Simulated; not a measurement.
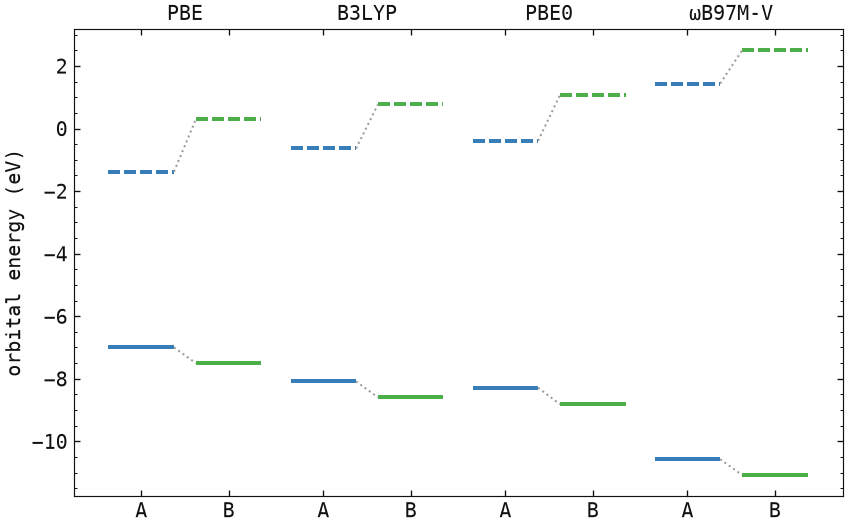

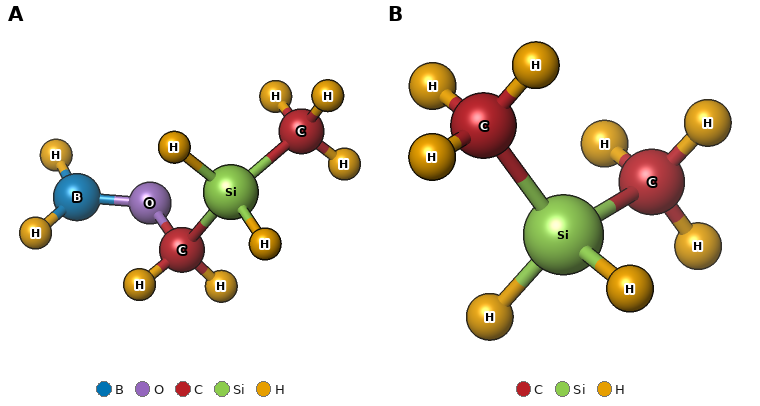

One change: A, C₂H₉BOSi (SMILES BOC[SiH2]C), becomes B, C₂H₈Si (SMILES C[SiH2]C). BH₂O (bound through O) on C is replaced by H. HOMO (solid) and LUMO (dashed) computed in def2-TZVPP at PBE0-D4/def2-TZVP geometries, both minima by their frequencies, gas phase. Empty levels above zero depend strongly on the basis.

### What does the change do to HOMO and LUMO?

PBE: the HOMO falls by 0.50 eV, the LUMO rises by 1.67 eV, and the separation goes from 5.62 to 7.79 eV. B3LYP: the HOMO falls by 0.51 eV, the LUMO rises by 1.41 eV, and the separation goes from 7.45 to 9.36 eV. PBE0: the HOMO falls by 0.53 eV, the LUMO rises by 1.46 eV, and the separation goes from 7.90 to 9.89 eV. ωB97M-V: the HOMO falls by 0.50 eV, the LUMO rises by 1.06 eV, and the separation goes from 12.01 to 13.57 eV.

### Do the functionals agree on the effect?

They agree on the direction for both levels; the HOMO shift lies between −0.53 and −0.50 eV and the LUMO shift between 1.06 and 1.67 eV, while the separations themselves differ by up to 6.4 eV between functionals.

Caveats: one conformer of each flexible molecule.
